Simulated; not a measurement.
# The 1T-ZrS2 bilayer (AA) between two gates, part 4 of 4

Wanted: Fermi level and gate voltage of the 1T-ZrS2 bilayer (AA) as it is charged.

Plane-wave DFT, PBE-D3(BJ), built-in PAW.

So far. Step 11 (Gated layer, added electrons -10×10¹³ per cm²): Against the uncharged case this takes -4.32 V.

## Step 13: Varying the input: basis.ecutrho_ratio = 9

This step: plane-wave DFT, PBE-D3(BJ), built-in PAW.

A run with a changed input: it repeats the earlier run at 1 × 10¹³ added electrons per cm² with basis.ecutrho_ratio to 9.

Input file input.yaml:

```yaml
crystal:
  lattice:
    - [3.6408520221, 0.0, 0.0]
    - [-1.8204260111, 3.1530703426, 0.0]
    - [0.0, 0.0, 47.968657843]
  atoms:
    - { symbol: S, position: [0.6666666667, 0.3333333333, 0.4096424808] }
    - { symbol: Zr, position: [0.0, 0.0, 0.4401171303] }
    - { symbol: S, position: [0.3333333333, 0.6666666667, 0.4705352223] }
    - { symbol: S, position: [0.6666666667, 0.3333333333, 0.5294647777] }
    - { symbol: Zr, position: [0.0, 0.0, 0.5598828697] }
    - { symbol: S, position: [0.3333333333, 0.6666666667, 0.5903575192] }
  periodic: [true, true, false]
  symmetry: { detect: true }
total_charge: -0.01148
kpoints:
  mp_grid: { grid: [48, 48, 1] }
  band_path:
    path: [[0, 0, 0], [0.5, 0, 0], [0.33333333, 0.33333333, 0], [0, 0, 0]]
    npoints: 16
hamiltonian:
  xc: pbe
  dispersion: d3bj
scf:
  occupations: { method: fermi_dirac, width: 0.02585 }
  convergence: { dr2_threshold: 1.0e-10 }
output:
  forces: true
  eigenvalues: true
  write_potential: true
  write_density: true
  volumetric_format: npy
external_charges:
  - { charge: 0, barrier: 10, axis: 3, height: 31.819, sigma: 0.25 }
  - { charge: 0.00574, axis: 3, height: 33.319, sigma: 0.5 }
  - { charge: 0, barrier: 10, axis: 3, height: 16.15, sigma: 0.25 }
  - { charge: 0.00574, axis: 3, height: 14.65, sigma: 0.5 }
basis:
  ecutrho_ratio: 9
```

Launch:

```console
$ dft run input.yaml --threads 4 --pin off --max-ram 16384MiB --backend cpu --events-out ev --progress --plain --runs-dir out
```

Numbers of over 12 decimals in the logs are rounded to 6 here.

Log:

```text
[...]
Crystal: 6 atoms, lattice volume = 550.674 Å³
Basis set: ecut = 420 eV, 10625 PW (Γ), exchange–correlation on 80×80×972 points (8 copies of the dense FFT grid, shifted against one another)
Bands: 31, of which v1, the nominal top of the filled ones, is band 24 counted from 1 (23 counted from 0)
Symmetry: 6 space group operations
k-points: 217 of 2304 (time reversal used)
[...]
SCF iter   1: F=—  HF=-11988.698256 eV  |F-HF|=—  |Δ(HF+E_count)|=         —  Δρ=2.51e-2  dr2=5.49e0  ethr=3.10e-3  ⟨swp⟩=15.6  Hψ=56957  notcnv=0
[...]
SCF iter  14: F=-11987.085941 eV  HF=-11987.085941 eV  |F-HF|=9.42e-10  |Δ(HF+E_count)|=  9.04e-10  Δρ=7.42e-8  dr2=2.82e-11  ethr=1.00e-12  ⟨swp⟩=24.9  Hψ=63143  notcnv=0
SCF 1 converged in 14 iterations: F = -11987.085941 eV  dr2 = 2.82e-11
[...]
SCF converged after 14 iterations
Free energy (F): -11987.085941 eV
[...]
Internal energy: -11987.085045 eV  (E = F + TS)
E sigma→0 (E₀):  -11987.085493 eV
Entropy (-TS):   -0.000896 eV (-0.149 meV/atom)
Fermi energy:    -5.004515 eV
[...]
--- Forces (eV/Å), atoms and charges each counted from 1 ---
  atom   1  S      0.00000000    -0.00000000    -0.01274139
  atom   2  Zr    -0.00000000    -0.00000000     0.02217535
  atom   3  S     -0.00000000    -0.00000000    -0.00287507
  atom   4  S      0.00000000     0.00000000     0.00287391
  atom   5  Zr     0.00000000     0.00000000    -0.02217485
  atom   6  S     -0.00000000     0.00000000     0.01274540
  external charge   1     0.00000000     0.00000000     0.00405811
  external charge   2     0.00000000     0.00000000    -0.00025958
  external charge   3     0.00000000     0.00000000    -0.00406240
  external charge   4     0.00000000     0.00000000     0.00025958
  max |Σ_I F_I| component, the external charges' with the atoms': 9.34e-7 eV/Å
--- Band table (eV; the first three rows and the last of 217) ---
  k-point 0: bands = [... 20 lower, -6.0941, -6.0941, -5.9974, -5.9974, -4.3502, -4.3502, -4.3256, -4.3256, ... 3 higher]
  k-point 1: bands = [... 20 lower, -6.1258, -6.1099, -6.0315, -6.0118, -4.3426, -4.3328, -4.3165, -4.3070, ... 3 higher]
  k-point 2: bands = [... 20 lower, -6.2058, -6.1547, -6.1274, -6.0530, -4.3237, -4.2942, -4.2820, -4.2542, ... 3 higher]
  k-point 216: bands = [... 20 lower, -7.8153, -7.7971, -7.7971, -7.4587, -3.5995, -3.5358, -2.9609, -2.9609, ... 3 higher]
```

Run time: 3.2 min. Hardware: 4 threads of Arm Neoverse V1, shared host; peak memory 3.2 GiB.

This step gave:

```
energy at zero smearing                                                             : -11987.0855 eV
potential beyond the upper barrier and gate, less the barrier, from the Fermi level : 5.005 eV
```

The electronic bands at the labelled points (eV, zero at the Fermi level):

```
point  band 21  band 22  band 23  band 24  band 25  band 26  band 27  band 28
    Γ    -1.09    -1.09    -0.99    -0.99     0.65     0.65     0.68     0.68
    M    -2.53    -2.05    -1.91    -1.87     0.02     0.12     2.44     2.45
    K    -2.81    -2.79    -2.79    -2.45     1.41     1.47     2.04     2.04
    Γ    -1.09    -1.09    -0.99    -0.99     0.65     0.65     0.68     0.68
```

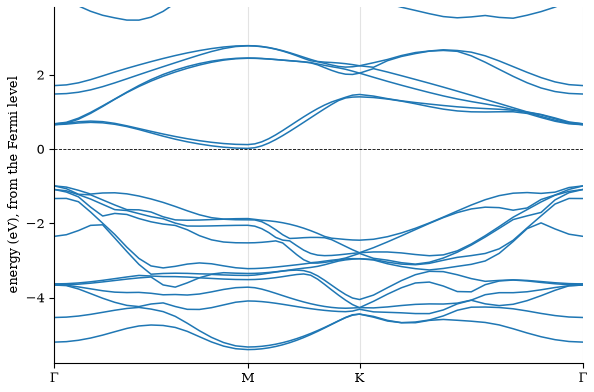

Electronic bands along the path.

```
                                                                                quantity  this run  earlier run  difference
potential beyond the upper barrier and gate, less the barrier, from the Fermi level (eV)     5.005        5.005           0
```

Nothing in the table moves by 0.01 in its unit.

## Step 14: Varying the input

An input spoilt on purpose, to show how the run answers: it repeats the earlier run at 1 × 10¹³ added electrons per cm² with scf.occupations from method: fermi_dirac, width: 0.02585 removed, and scf.max_iter set to 75.

Changes to input.yaml since step 13:

```diff
@@ -24,4 +24,4 @@
 scf:
-  occupations: { method: fermi_dirac, width: 0.02585 }
   convergence: { dr2_threshold: 1.0e-10 }
+  max_iter: 75
 output:
@@ -37,3 +37 @@
   - { charge: 0.00574, axis: 3, height: 14.65, sigma: 0.5 }
-basis:
-  ecutrho_ratio: 9
```

Log:

```text
Error: YAML parse error: `scf.occupations.method` is required: fixed only where the cell keeps a band gap throughout the run, explicit beside scf.occupations.values (under evaluate: without them), else a smearing such as fermi_dirac (scf.occupations.width is optional; its entry in the input reference gives the default)
```

The job ended after 0.02 s (4 threads; peak memory 0.023 GiB).

The input was rejected at the start.

The program's message: “Error: YAML parse error: `scf.occupations.method` is required: fixed only where the cell keeps a band gap throughout the run, explicit beside scf.occupations.values (under evaluate: without them), els …”

The fault put into the input: no occupation method.

## Step 15: Results

```
gap with uncharged gates                    : 1.01 eV
gate voltage at 10×10¹³ holes per cm²       : -4.32 V
gate voltage at 10×10¹³ electrons per cm²   : +4.25 V
total capacitance near 8×10¹³ holes per cm² : 4.27 µF/cm²
```

What this shows: Putting 10×10¹³ holes per cm² on the layer takes -4.32 V on the gates; how far the Fermi level moves against the bands is taken for single layers without spin and with an even electron count alone. Between the first holes and the first electrons the voltage runs over 1.75 V: the drop across the plates for that charge, plus the way of the Fermi level through the region of the 1.01 eV gap. The zero of the voltage lies where the smearing puts the uncharged Fermi level. Plates 5 Å apart on both sides would give 3.54 µF/cm² in vacuum; the computed total runs from 1.8 to 4.33 µF/cm². A value over that of the plates means that the screening charge has its centre outside the outer atoms; a low density of states works the other way. Few carriers sample few k-points, so the slopes at the lowest densities depend on the mesh and on the temperature. The gates are charged sheets behind model barriers, not atoms. Spin-orbit coupling is left out.

[Logs are printed without paths, hosts, clocks, repeated set-up lines and the standing remarks that a program may print on its own settings, such as how far it seeks lower states.]

[Hosts, paths, dates, database ids (printed as entryN), source tags and the programs' standing remarks are cut or masked in the printed files.]

[Maps of the electrostatic potential energy from the program leave out the sawtooth potential of an applied field or a dipole correction, so their vacuum need not be flat; planar profiles and work functions include it.]
